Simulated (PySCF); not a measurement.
Atomic calculation, with input and output: Cl⁶⁺

- system: Cl⁶⁺, configuration 1s2 2s2 2p6 3s1, multiplicity 2.
- method: unrestricted HF, Sapporo-DZP-2012, spin-free X2C-1e, Gaussian nucleus (PySCF)

**Input**
```python
from pyscf import gto, scf, dft, mp, cc
import basis_set_exchange as bse
mol = gto.M(atom="Cl 0 0 0", charge=6, spin=1, symmetry="D2h",
            basis=gto.basis.parse(bse.get_basis("Sapporo-DZP-2012", elements=["Cl"], fmt="nwchem", header=False)),
            nucmod="G")
mf = scf.UHF(mol).sfx2c1e()
mf.irrep_nelec = {'Ag': (3, 2), 'B1u': (1, 1), 'B2u': (1, 1), 'B3u': (1, 1)}
mf.kernel()
```

The script is an equivalent of what the driver set up; the driver started from orbitals of its own, so the log can be shorter than this script's would be, and it computed the properties (radii, ⟨L²⟩, response) afterwards. It held the occupations shell by shell, which the script's counts by irreducible representation don't always enforce.

Hardware: 1 thread of Intel Xeon, 54 GiB of memory available, shared host.

The run was one of a batch that the task file lists, launched with:
```bash
OMP_NUM_THREADS=1 python <driver script> TASK.json OUT
```

**Output (extracts)**
```
damping factor = 0
level_shift factor = 0
DIIS = <class 'pyscf.scf.diis.CDIIS'>
diis_start_cycle = 1
diis_space = 10
diis_damp = 0
SCF conv_tol = 1e-09
SCF conv_tol_grad = None
number electrons alpha = 6  beta = 5
cycle= 1 E= -450.111987131967  delta_E= -9.66e-13  |g|= 2.57e-07  |ddm|= 2.41e-06
converged SCF energy = -450.111987131967  <S^2> = 0.75001692  2S+1 = 2.0000169
```

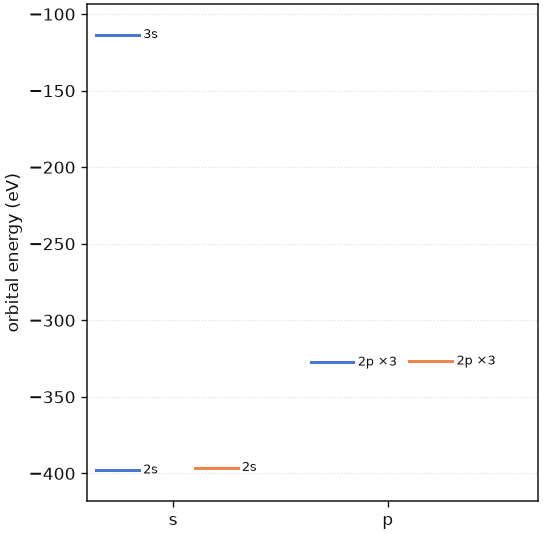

Figure 1. Orbital energies of the mean field, from the top down to −397.9 eV, by angular momentum, α spin at the left of each column and β at the right; ×n counts the orbitals under one label. The highest filled orbital is 3s α at −113.6 eV, the lowest empty one s β at −94.9 eV.

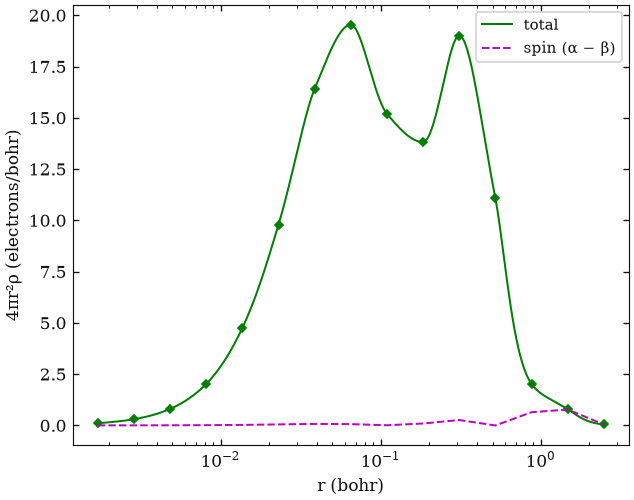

Figure 2. Spherically averaged radial density 4πr²ρ of the mean field and its spin part; markers are the stored points, which are sparse, and the line is a monotone interpolation between them. The largest stored value is 19.5 electrons/bohr at r = 0.065 bohr. Root-mean-square radii of the shells: 1s 0.106, 2p 0.447, 2s 0.476, 3s 1.38 bohr.

**What the run reported**

| quantity | value |
| --- | --- |
| outcome | converged |
| total energy | −450.111987 hartree |
| ⟨S²⟩ | 0.750 |
| SCF iterations | 1 |

**What is odd here**

One thing in this input was made odd on purpose: basis of the neutral atom used for a highly charged ion. The program ran to the end. Its numbers are those of this setting; this run alone doesn't show how far the oddity moves them.

Cost: the PySCF run behind this took 0.03 s of wall time on one thread of Intel Xeon 6975P-C. The machine was shared, so the time is rough. Work shared with other runs, such as the integrals, isn't counted.
